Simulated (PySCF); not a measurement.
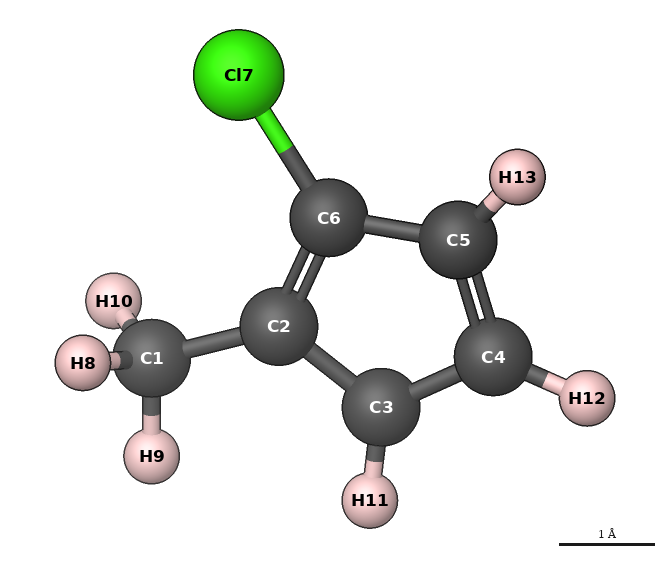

Atoms carry their numbers in the input. Charge −1, singlet. Geometry: a frame of a GFN2-xTB molecular-dynamics simulation, not a minimum.

Give the bond lengths.

| bond | length (Å) | order |
| --- | --- | --- |
| C1–C2 | 1.487 | single |
| C1–H8 | 1.091 | single |
| C1–H9 | 1.128 | single |
| C1–H10 | 1.081 | single |
| C2–C3 | 1.390 | aromatic |
| C2–C6 | 1.409 | aromatic |
| C3–C4 | 1.395 | aromatic |
| C3–H11 | 1.043 | single |
| C4–C5 | 1.410 | aromatic |
| C4–H12 | 1.085 | single |
| C5–C6 | 1.412 | aromatic |
| C5–H13 | 1.048 | single |
| C6–Cl7 | 1.800 | single |

Timing: the PBE0/pcSseg-1 NMR shielding run behind this (13 atoms in its input) took 39 s of wall time on one thread (processor not recorded).
